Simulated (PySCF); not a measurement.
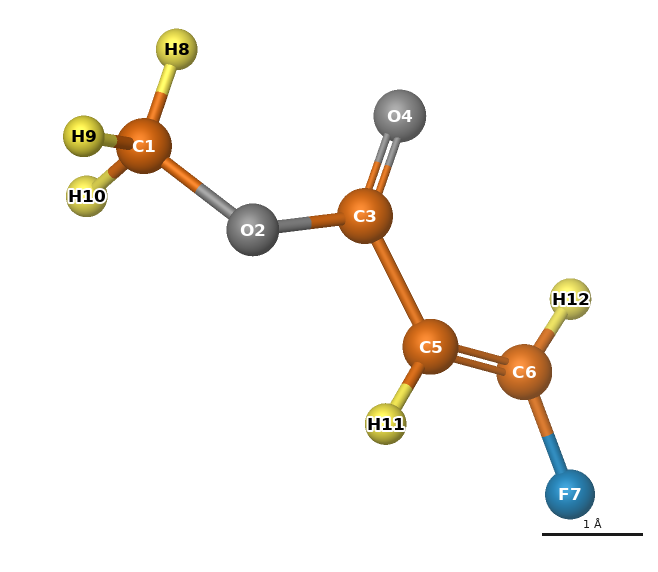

Orthographic view with a scale bar. Geometry: an image of a reaction path computed with GFN2-xTB, not a minimum.

Give an XYZ file in the frame of the picture: x to the right, y up, z towards the viewer, origin at the mean of the atomic positions.

```xyz
12
C4H5FO2
C   -1.90   1.07   0.55
O   -0.80   0.22   0.86
C    0.33   0.36   0.14
O    0.68   1.37  -0.41
C    0.99  -0.95   0.08
C    1.93  -1.21  -0.82
F    2.39  -2.44  -1.02
H   -1.57   2.04   0.19
H   -2.50   1.17   1.45
H   -2.47   0.56  -0.23
H    0.54  -1.73   0.67
H    2.40  -0.47  -1.46
```

The PBE0/pcSseg-1 NMR shielding run behind this (12 atoms in its input) took 8.8 s of wall time on one thread of Intel Xeon 6975P-C, with a peak memory of 0.71 GiB. The host was shared with other jobs, which can slow a run.
